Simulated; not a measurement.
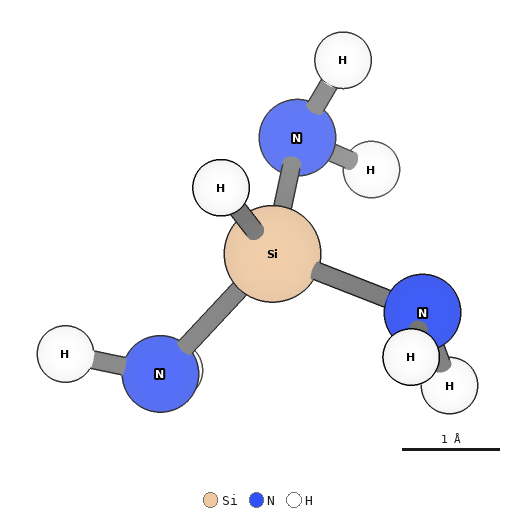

Fig. 1: The input geometry (ball-and-stick view, seen at a tilt).

Molecular dynamics of SiN3H7 (part 1 of 3)

The run: molecular dynamics of SiN3H7. Method and program: RKS PBE0-D4/STO-3G.

It belongs to a series of runs on one base structure; here: dynamics from the last frame of an earlier run.

The input
```yaml
crystal:
  periodic: [false, false, false]
  atoms:
    - { symbol: Si, position_ang: [0.010536, -0.030392, -0.102113] }
    - { symbol: "N", position_ang: [0.040324, -0.196904, 1.718965] }
    - { symbol: H, position_ang: [-0.103446, -1.149516, 2.058891] }
    - { symbol: H, position_ang: [1.010343, 0.083567, 1.988485] }
    - { symbol: "N", position_ang: [1.674077, -0.247033, -0.674039] }
    - { symbol: H, position_ang: [2.18614, 0.676767, -0.625667] }
    - { symbol: H, position_ang: [1.593317, -0.375023, -1.708913] }
    - { symbol: "N", position_ang: [-0.62237, 1.483984, -0.728384] }
    - { symbol: H, position_ang: [-1.671735, 1.472771, -0.663749] }
    - { symbol: H, position_ang: [-0.288194, 2.242414, -0.078675] }
    - { symbol: H, position_ang: [-0.850021, -1.051496, -0.748231] }
basis:
  gaussian: { orbitals: STO-3G }
hamiltonian:
  xc: pbe0
  dispersion: d4
md:
  timestep: 0.5
  n_steps: 166
  ensemble: nvt_nose_hoover
  temperature: 1000.0
  initial_velocities: maxwell_boltzmann
  seed: 88080
```

Launch command:
```bash
dft run input.yaml --threads 1 --pin off --max-ram 2048MiB --backend cpu --events-out ev --progress --plain --runs-dir out
```

The program's output
```
Engine: dft, aarch64-unknown-linux-gnu
Functional definition: PBE0
  parameter a = 0.25
  parameter kappa = 0.804
  parameter beta = 0.06672455060314922
  exchange = (1 - a)*pbe_x(kappa = kappa, mu = beta*pi^2/3) + a*exact_x
  correlation = pbe_c(beta = beta)
436 factors; integrals over basis functions are off by at most 1.2e-5 eV
mean field evaluation 1: about -12300.3849 eV, gradient 3.1e1 eV
mean field evaluation 2: about -12301.3282 eV, gradient 2.6e1 eV
mean field evaluation 4: about -12303.4083 eV, gradient 2.1e-1 eV
mean field evaluation 8: about -12303.3816 eV, gradient 1.4e-3 eV
mean field -12303.38157549 eV, -452.1409333677 hartree, gradient 1.4e-5 eV, S^2 0.000000; 0 other end points of the search recorded, 0 dependent functions left out
the calculation of the forces begins
reference -12303.38159413 eV, -452.1409340529 hartree; 21, 21 occupied and 10, 10 virtual orbitals, 436 factors
md step     0: t =     0.00 fs  T =  1000.0 K  F+E_penalty+E_count = -12303.54954637 eV  E_kin = 1.163340 eV  conserved = -12302.38620638 eV  (21 SCF iters)
these checks for a lower state are left out or cut short: starts, cluster_reference, orbital_swaps, neighbouring_geometries, increment
436 factors; integrals over basis functions are off by at most 1.3e-5 eV
mean field evaluation 16: about -12303.3264 eV, gradient 1.2e-1 eV
mean field -12303.32647392 eV, -452.1389084222 hartree, gradient 1.3e-5 eV, S^2 0.000000; 0 other end points of the search recorded, 0 dependent functions left out
the calculation of the forces begins
reference -12303.32649260 eV, -452.1389091088 hartree; 21, 21 occupied and 10, 10 virtual orbitals, 436 factors
md step     1: t =     0.50 fs  T =   953.9 K  F+E_penalty+E_count = -12303.49463812 eV  E_kin = 1.109738 eV  conserved = -12302.38490075 eV  (24 SCF iters, 3 dispersion substeps)
[... from here on the SCF iterations and repeated set-up lines of each step are left out, up to the last step ...]
md step     2: t =     1.00 fs  T =   861.8 K  F+E_penalty+E_count = -12303.38477365 eV  E_kin = 1.002609 eV  conserved = -12302.38216807 eV  (25 SCF iters, 3 dispersion substeps)
md step     3: t =     1.50 fs  T =   759.5 K  F+E_penalty+E_count = -12303.26270014 eV  E_kin = 0.883531 eV  conserved = -12302.37918136 eV  (25 SCF iters, 3 dispersion substeps)
md step     4: t =     2.00 fs  T =   685.5 K  F+E_penalty+E_count = -12303.17477705 eV  E_kin = 0.797456 eV  conserved = -12302.37735144 eV  (25 SCF iters, 3 dispersion substeps)
md step     5: t =     2.50 fs  T =   663.5 K  F+E_penalty+E_count = -12303.14938483 eV  E_kin = 0.771892 eV  conserved = -12302.37755290 eV  (25 SCF iters, 3 dispersion substeps)
md step     6: t =     3.00 fs  T =   691.5 K  F+E_penalty+E_count = -12303.18382012 eV  E_kin = 0.804443 eV  conserved = -12302.37947884 eV  (25 SCF iters, 3 dispersion substeps)
md step     7: t =     3.50 fs  T =   745.2 K  F+E_penalty+E_count = -12303.24871038 eV  E_kin = 0.866934 eV  conserved = -12302.38193555 eV  (25 SCF iters, 3 dispersion substeps)
md step     8: t =     4.00 fs  T =   792.7 K  F+E_penalty+E_count = -12303.30575067 eV  E_kin = 0.922190 eV  conserved = -12302.38379392 eV  (25 SCF iters, 3 dispersion substeps)
md step     9: t =     4.50 fs  T =   808.9 K  F+E_penalty+E_count = -12303.32527326 eV  E_kin = 0.941057 eV  conserved = -12302.38453525 eV  (25 SCF iters, 3 dispersion substeps)
md step    10: t =     5.00 fs  T =   783.6 K  F+E_penalty+E_count = -12303.29522934 eV  E_kin = 0.911548 eV  conserved = -12302.38409455 eV  (24 SCF iters, 3 dispersion substeps)
md step    11: t =     5.50 fs  T =   722.7 K  F+E_penalty+E_count = -12303.22287893 eV  E_kin = 0.840802 eV  conserved = -12302.38258882 eV  (24 SCF iters, 3 dispersion substeps)
md step    12: t =     6.00 fs  T =   647.1 K  F+E_penalty+E_count = -12303.13261835 eV  E_kin = 0.752819 eV  conserved = -12302.38041281 eV  (25 SCF iters, 3 dispersion substeps)
md step    13: t =     6.50 fs  T =   585.5 K  F+E_penalty+E_count = -12303.05885435 eV  E_kin = 0.681078 eV  conserved = -12302.37849302 eV  (24 SCF iters, 3 dispersion substeps)
md step    14: t =     7.00 fs  T =   562.2 K  F+E_penalty+E_count = -12303.03121438 eV  E_kin = 0.654030 eV  conserved = -12302.37801140 eV  (24 SCF iters, 3 dispersion substeps)
md step    15: t =     7.50 fs  T =   583.3 K  F+E_penalty+E_count = -12303.05700300 eV  E_kin = 0.678524 eV  conserved = -12302.37943129 eV  (24 SCF iters, 3 dispersion substeps)
md step    16: t =     8.00 fs  T =   630.9 K  F+E_penalty+E_count = -12303.11476070 eV  E_kin = 0.733955 eV  conserved = -12302.38190435 eV  (24 SCF iters, 3 dispersion substeps)
md step    17: t =     8.50 fs  T =   674.2 K  F+E_penalty+E_count = -12303.16692586 eV  E_kin = 0.784269 eV  conserved = -12302.38392723 eV  (21 SCF iters, 3 dispersion substeps)
md step    18: t =     9.00 fs  T =   687.2 K  F+E_penalty+E_count = -12303.18243241 eV  E_kin = 0.799470 eV  conserved = -12302.38442575 eV  (24 SCF iters, 3 dispersion substeps)
md step    19: t =     9.50 fs  T =   663.6 K  F+E_penalty+E_count = -12303.15355182 eV  E_kin = 0.772020 eV  conserved = -12302.38319829 eV  (25 SCF iters, 3 dispersion substeps)
md step    20: t =    10.00 fs  T =   619.2 K  F+E_penalty+E_count = -12303.09937242 eV  E_kin = 0.720383 eV  conserved = -12302.38086115 eV  (24 SCF iters, 3 dispersion substeps)
md step    21: t =    10.50 fs  T =   584.0 K  F+E_penalty+E_count = -12303.05603707 eV  E_kin = 0.679447 eV  conserved = -12302.37866832 eV  (25 SCF iters, 3 dispersion substeps)
md step    22: t =    11.00 fs  T =   585.7 K  F+E_penalty+E_count = -12303.05709897 eV  E_kin = 0.681417 eV  conserved = -12302.37797495 eV  (25 SCF iters, 3 dispersion substeps)
md step    23: t =    11.50 fs  T =   632.9 K  F+E_penalty+E_count = -12303.11297738 eV  E_kin = 0.736235 eV  conserved = -12302.37927395 eV  (24 SCF iters, 3 dispersion substeps)
md step    24: t =    12.00 fs  T =   709.0 K  F+E_penalty+E_count = -12303.20366640 eV  E_kin = 0.824762 eV  conserved = -12302.38171375 eV  (26 SCF iters, 3 dispersion substeps)
md step    25: t =    12.50 fs  T =   782.7 K  F+E_penalty+E_count = -12303.29124415 eV  E_kin = 0.910538 eV  conserved = -12302.38383581 eV  (26 SCF iters, 3 dispersion substeps)
md step    26: t =    13.00 fs  T =   825.7 K  F+E_penalty+E_count = -12303.34175142 eV  E_kin = 0.960544 eV  conserved = -12302.38469318 eV  (25 SCF iters, 3 dispersion substeps)
md step    27: t =    13.50 fs  T =   825.2 K  F+E_penalty+E_count = -12303.34031903 eV  E_kin = 0.959997 eV  conserved = -12302.38418236 eV  (25 SCF iters, 3 dispersion substeps)
md step    28: t =    14.00 fs  T =   786.9 K  F+E_penalty+E_count = -12303.29386938 eV  E_kin = 0.915452 eV  conserved = -12302.38265206 eV  (24 SCF iters, 3 dispersion substeps)
md step    29: t =    14.50 fs  T =   730.8 K  F+E_penalty+E_count = -12303.22616068 eV  E_kin = 0.850202 eV  conserved = -12302.38055574 eV  (25 SCF iters, 3 dispersion substeps)
md step    30: t =    15.00 fs  T =   684.8 K  F+E_penalty+E_count = -12303.17015242 eV  E_kin = 0.796601 eV  conserved = -12302.37849828 eV  (25 SCF iters, 3 dispersion substeps)
md step    31: t =    15.50 fs  T =   675.3 K  F+E_penalty+E_count = -12303.15766635 eV  E_kin = 0.785588 eV  conserved = -12302.37737252 eV  (25 SCF iters, 3 dispersion substeps)
md step    32: t =    16.00 fs  T =   716.0 K  F+E_penalty+E_count = -12303.20536361 eV  E_kin = 0.832983 eV  conserved = -12302.37804469 eV  (25 SCF iters, 3 dispersion substeps)
md step    33: t =    16.50 fs  T =   797.6 K  F+E_penalty+E_count = -12303.30232138 eV  E_kin = 0.927860 eV  conserved = -12302.38053951 eV  (25 SCF iters, 3 dispersion substeps)
md step    34: t =    17.00 fs  T =   888.0 K  F+E_penalty+E_count = -12303.41024245 eV  E_kin = 1.033045 eV  conserved = -12302.38374698 eV  (22 SCF iters, 3 dispersion substeps)
md step    35: t =    17.50 fs  T =   946.8 K  F+E_penalty+E_count = -12303.48045379 eV  E_kin = 1.101460 eV  conserved = -12302.38606375 eV  (26 SCF iters, 3 dispersion substeps)
md step    36: t =    18.00 fs  T =   945.0 K  F+E_penalty+E_count = -12303.47813490 eV  E_kin = 1.099352 eV  conserved = -12302.38639268 eV  (25 SCF iters, 3 dispersion substeps)
md step    37: t =    18.50 fs  T =   879.1 K  F+E_penalty+E_count = -12303.39916381 eV  E_kin = 1.022658 eV  conserved = -12302.38463966 eV  (26 SCF iters, 3 dispersion substeps)
md step    38: t =    19.00 fs  T =   772.3 K  F+E_penalty+E_count = -12303.27155319 eV  E_kin = 0.898465 eV  conserved = -12302.38170290 eV  (25 SCF iters, 3 dispersion substeps)
md step    39: t =    19.50 fs  T =   663.0 K  F+E_penalty+E_count = -12303.14135802 eV  E_kin = 0.771301 eV  conserved = -12302.37909982 eV  (26 SCF iters, 3 dispersion substeps)
md step    40: t =    20.00 fs  T =   585.0 K  F+E_penalty+E_count = -12303.04923751 eV  E_kin = 0.680500 eV  conserved = -12302.37816463 eV  (26 SCF iters, 3 dispersion substeps)
md step    41: t =    20.50 fs  T =   550.9 K  F+E_penalty+E_count = -12303.01019324 eV  E_kin = 0.640844 eV  conserved = -12302.37913984 eV  (25 SCF iters, 3 dispersion substeps)
md step    42: t =    21.00 fs  T =   549.1 K  F+E_penalty+E_count = -12303.00970968 eV  E_kin = 0.638798 eV  conserved = -12302.38107014 eV  (26 SCF iters, 3 dispersion substeps)
md step    43: t =    21.50 fs  T =   555.1 K  F+E_penalty+E_count = -12303.01789819 eV  E_kin = 0.645772 eV  conserved = -12302.38266767 eV  (25 SCF iters, 3 dispersion substeps)
md step    44: t =    22.00 fs  T =   547.3 K  F+E_penalty+E_count = -12303.00902733 eV  E_kin = 0.636720 eV  conserved = -12302.38324613 eV  (26 SCF iters, 3 dispersion substeps)
md step    45: t =    22.50 fs  T =   517.0 K  F+E_penalty+E_count = -12302.97291046 eV  E_kin = 0.601440 eV  conserved = -12302.38280764 eV  (25 SCF iters, 3 dispersion substeps)
md step    46: t =    23.00 fs  T =   469.3 K  F+E_penalty+E_count = -12302.91587794 eV  E_kin = 0.545960 eV  conserved = -12302.38163822 eV  (25 SCF iters, 3 dispersion substeps)
md step    47: t =    23.50 fs  T =   419.9 K  F+E_penalty+E_count = -12302.85652638 eV  E_kin = 0.488522 eV  conserved = -12302.38008408 eV  (26 SCF iters, 3 dispersion substeps)
md step    48: t =    24.00 fs  T =   389.7 K  F+E_penalty+E_count = -12302.81962778 eV  E_kin = 0.453391 eV  conserved = -12302.37865853 eV  (26 SCF iters, 3 dispersion substeps)
md step    49: t =    24.50 fs  T =   397.1 K  F+E_penalty+E_count = -12302.82729428 eV  E_kin = 0.461946 eV  conserved = -12302.37811627 eV  (26 SCF iters, 3 dispersion substeps)
md step    50: t =    25.00 fs  T =   448.0 K  F+E_penalty+E_count = -12302.88714295 eV  E_kin = 0.521217 eV  conserved = -12302.37908126 eV  (26 SCF iters, 3 dispersion substeps)
md step    51: t =    25.50 fs  T =   529.2 K  F+E_penalty+E_count = -12302.98334128 eV  E_kin = 0.615583 eV  conserved = -12302.38137715 eV  (25 SCF iters, 3 dispersion substeps)
md step    52: t =    26.00 fs  T =   610.5 K  F+E_penalty+E_count = -12303.07993277 eV  E_kin = 0.710249 eV  conserved = -12302.38386039 eV  (22 SCF iters, 3 dispersion substeps)
md step    53: t =    26.50 fs  T =   660.2 K  F+E_penalty+E_count = -12303.13834933 eV  E_kin = 0.768030 eV  conserved = -12302.38513198 eV  (25 SCF iters, 3 dispersion substeps)
md step    54: t =    27.00 fs  T =   661.7 K  F+E_penalty+E_count = -12303.13871401 eV  E_kin = 0.769764 eV  conserved = -12302.38443926 eV  (25 SCF iters, 3 dispersion substeps)
md step    55: t =    27.50 fs  T =   623.7 K  F+E_penalty+E_count = -12303.09150528 eV  E_kin = 0.725592 eV  conserved = -12302.38207368 eV  (25 SCF iters, 3 dispersion substeps)
md step    56: t =    28.00 fs  T =   576.5 K  F+E_penalty+E_count = -12303.03309679 eV  E_kin = 0.670662 eV  conserved = -12302.37923491 eV  (25 SCF iters, 3 dispersion substeps)
md step    57: t =    28.50 fs  T =   556.1 K  F+E_penalty+E_count = -12303.00706242 eV  E_kin = 0.646980 eV  conserved = -12302.37750243 eV  (25 SCF iters, 3 dispersion substeps)
md step    58: t =    29.00 fs  T =   584.7 K  F+E_penalty+E_count = -12303.04006514 eV  E_kin = 0.680241 eV  conserved = -12302.37788317 eV  (25 SCF iters, 3 dispersion substeps)
md step    59: t =    29.50 fs  T =   657.8 K  F+E_penalty+E_count = -12303.12652167 eV  E_kin = 0.765203 eV  conserved = -12302.38009014 eV  (26 SCF iters, 3 dispersion substeps)
md step    60: t =    30.00 fs  T =   747.5 K  F+E_penalty+E_count = -12303.23276186 eV  E_kin = 0.869603 eV  conserved = -12302.38275038 eV  (26 SCF iters, 3 dispersion substeps)
md step    61: t =    30.50 fs  T =   819.6 K  F+E_penalty+E_count = -12303.31741175 eV  E_kin = 0.953450 eV  conserved = -12302.38448133 eV  (26 SCF iters, 3 dispersion substeps)
md step    62: t =    31.00 fs  T =   850.4 K  F+E_penalty+E_count = -12303.35254945 eV  E_kin = 0.989350 eV  conserved = -12302.38471740 eV  (26 SCF iters, 3 dispersion substeps)
md step    63: t =    31.50 fs  T =   835.5 K  F+E_penalty+E_count = -12303.33317623 eV  E_kin = 0.972010 eV  conserved = -12302.38370261 eV  (26 SCF iters, 3 dispersion substeps)
md step    64: t =    32.00 fs  T =   787.1 K  F+E_penalty+E_count = -12303.27423928 eV  E_kin = 0.915720 eV  conserved = -12302.38204415 eV  (26 SCF iters, 3 dispersion substeps)
md step    65: t =    32.50 fs  T =   726.8 K  F+E_penalty+E_count = -12303.20137611 eV  E_kin = 0.845482 eV  conserved = -12302.38035192 eV  (25 SCF iters, 3 dispersion substeps)
md step    66: t =    33.00 fs  T =   676.7 K  F+E_penalty+E_count = -12303.14103315 eV  E_kin = 0.787259 eV  conserved = -12302.37911036 eV  (25 SCF iters, 3 dispersion substeps)
md step    67: t =    33.50 fs  T =   653.1 K  F+E_penalty+E_count = -12303.11229929 eV  E_kin = 0.759748 eV  conserved = -12302.37873268 eV  (26 SCF iters, 3 dispersion substeps)
md step    68: t =    34.00 fs  T =   659.9 K  F+E_penalty+E_count = -12303.12021082 eV  E_kin = 0.767690 eV  conserved = -12302.37955143 eV  (26 SCF iters, 3 dispersion substeps)
md step    69: t =    34.50 fs  T =   685.6 K  F+E_penalty+E_count = -12303.15120306 eV  E_kin = 0.797631 eV  conserved = -12302.38148718 eV  (26 SCF iters, 3 dispersion substeps)
md step    70: t =    35.00 fs  T =   705.4 K  F+E_penalty+E_count = -12303.17540901 eV  E_kin = 0.820568 eV  conserved = -12302.38368460 eV  (22 SCF iters, 3 dispersion substeps)
md step    71: t =    35.50 fs  T =   692.2 K  F+E_penalty+E_count = -12303.16024961 eV  E_kin = 0.805257 eV  conserved = -12302.38478303 eV  (26 SCF iters, 3 dispersion substeps)
md step    72: t =    36.00 fs  T =   634.0 K  F+E_penalty+E_count = -12303.09074896 eV  E_kin = 0.737607 eV  conserved = -12302.38384475 eV  (26 SCF iters, 3 dispersion substeps)
md step    73: t =    36.50 fs  T =   544.4 K  F+E_penalty+E_count = -12302.98295789 eV  E_kin = 0.633299 eV  conserved = -12302.38118552 eV  (26 SCF iters, 3 dispersion substeps)
md step    74: t =    37.00 fs  T =   457.6 K  F+E_penalty+E_count = -12302.87844062 eV  E_kin = 0.532292 eV  conserved = -12302.37839136 eV  (26 SCF iters, 3 dispersion substeps)
md step    75: t =    37.50 fs  T =   408.9 K  F+E_penalty+E_count = -12302.82010033 eV  E_kin = 0.475683 eV  conserved = -12302.37729314 eV  (25 SCF iters, 3 dispersion substeps)
md step    76: t =    38.00 fs  T =   412.4 K  F+E_penalty+E_count = -12302.82483474 eV  E_kin = 0.479771 eV  conserved = -12302.37855406 eV  (26 SCF iters, 3 dispersion substeps)
md step    77: t =    38.50 fs  T =   452.7 K  F+E_penalty+E_count = -12302.87364689 eV  E_kin = 0.526641 eV  conserved = -12302.38116047 eV  (25 SCF iters, 3 dispersion substeps)
md step    78: t =    39.00 fs  T =   496.9 K  F+E_penalty+E_count = -12302.92652802 eV  E_kin = 0.578075 eV  conserved = -12302.38335342 eV  (25 SCF iters, 3 dispersion substeps)
md step    79: t =    39.50 fs  T =   516.3 K  F+E_penalty+E_count = -12302.94887918 eV  E_kin = 0.600628 eV  conserved = -12302.38396300 eV  (26 SCF iters, 3 dispersion substeps)
md step    80: t =    40.00 fs  T =   501.6 K  F+E_penalty+E_count = -12302.92992742 eV  E_kin = 0.583536 eV  conserved = -12302.38293490 eV  (26 SCF iters, 3 dispersion substeps)
md step    81: t =    40.50 fs  T =   464.9 K  F+E_penalty+E_count = -12302.88447491 eV  E_kin = 0.540804 eV  conserved = -12302.38101822 eV  (26 SCF iters, 3 dispersion substeps)
md step    82: t =    41.00 fs  T =   430.5 K  F+E_penalty+E_count = -12302.84187066 eV  E_kin = 0.500789 eV  conserved = -12302.37919014 eV  (26 SCF iters, 3 dispersion substeps)
md step    83: t =    41.50 fs  T =   422.6 K  F+E_penalty+E_count = -12302.83089444 eV  E_kin = 0.491583 eV  conserved = -12302.37815933 eV  (26 SCF iters, 3 dispersion substeps)
md step    84: t =    42.00 fs  T =   455.3 K  F+E_penalty+E_count = -12302.86826530 eV  E_kin = 0.529717 eV  conserved = -12302.37817427 eV  (26 SCF iters, 3 dispersion substeps)
md step    85: t =    42.50 fs  T =   528.9 K  F+E_penalty+E_count = -12302.95401437 eV  E_kin = 0.615337 eV  conserved = -12302.37919256 eV  (26 SCF iters, 3 dispersion substeps)
md step    86: t =    43.00 fs  T =   629.4 K  F+E_penalty+E_count = -12303.07170288 eV  E_kin = 0.732210 eV  conserved = -12302.38107265 eV  (25 SCF iters, 3 dispersion substeps)
md step    87: t =    43.50 fs  T =   731.2 K  F+E_penalty+E_count = -12303.19113936 eV  E_kin = 0.850605 eV  conserved = -12302.38338154 eV  (25 SCF iters, 3 dispersion substeps)
md step    88: t =    44.00 fs  T =   803.9 K  F+E_penalty+E_count = -12303.27603247 eV  E_kin = 0.935174 eV  conserved = -12302.38515032 eV  (21 SCF iters, 3 dispersion substeps)
md step    89: t =    44.50 fs  T =   825.0 K  F+E_penalty+E_count = -12303.29918147 eV  E_kin = 0.959776 eV  conserved = -12302.38524217 eV  (25 SCF iters, 3 dispersion substeps)
md step    90: t =    45.00 fs  T =   793.8 K  F+E_penalty+E_count = -12303.25936419 eV  E_kin = 0.923510 eV  conserved = -12302.38323715 eV  (26 SCF iters, 3 dispersion substeps)
md step    91: t =    45.50 fs  T =   735.6 K  F+E_penalty+E_count = -12303.18699147 eV  E_kin = 0.855773 eV  conserved = -12302.38007500 eV  (26 SCF iters, 3 dispersion substeps)
```

Run time: a run of the PBE0-D4/STO-3G dynamics calculation behind this (11 atoms in its input) took 3.8 min on one thread of AMD EPYC 7B13 (Zen 3), with a peak memory of 0.11 GiB. The host was shared, and the program was a development build.
